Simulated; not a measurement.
# Layer-resolved density of states of 2H-MoSe₂ monolayer

The density of states of 2H-MoSe₂ monolayer, projected onto the atoms of each layer (PBE-D3(BJ), 18 × 18 k-points in the plane). Symbols along the top name the layers, the dashed line is the valence edge. The brightest or darkest 1 % of values share one colour.

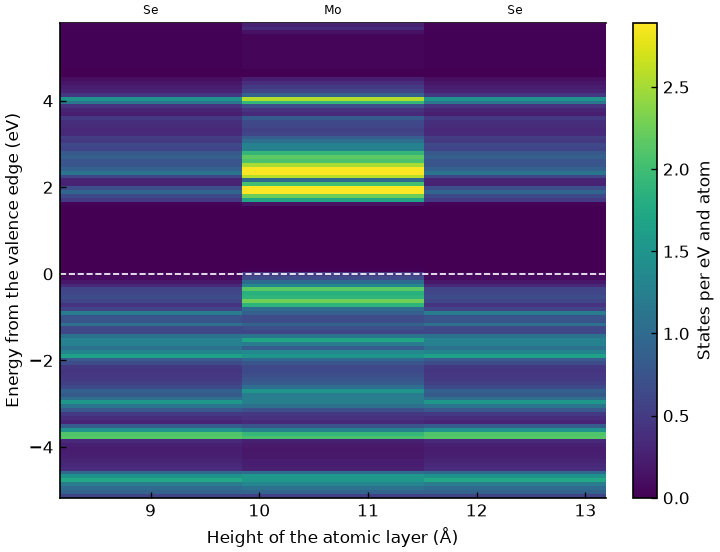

On this mesh of k-points the gap is 1.56 eV, and no layer has states in it. In the top 1 eV of the valence band the Mo layer at 10.7 Å has the most states per atom (1.34 per eV), in the lowest 1 eV of the conduction band the Mo layer at 10.7 Å (2.30).

Unless a measurement is named, the values are calculated.

The run (SCF, bands and DOS, PBE-D3(BJ), MoSe2, 3 atoms, k-mesh 18×18×1, cutoff 420 eV) took 14 s on 2 threads of Intel Xeon Platinum 8375C at 2.90GHz (Ice Lake), shared host.
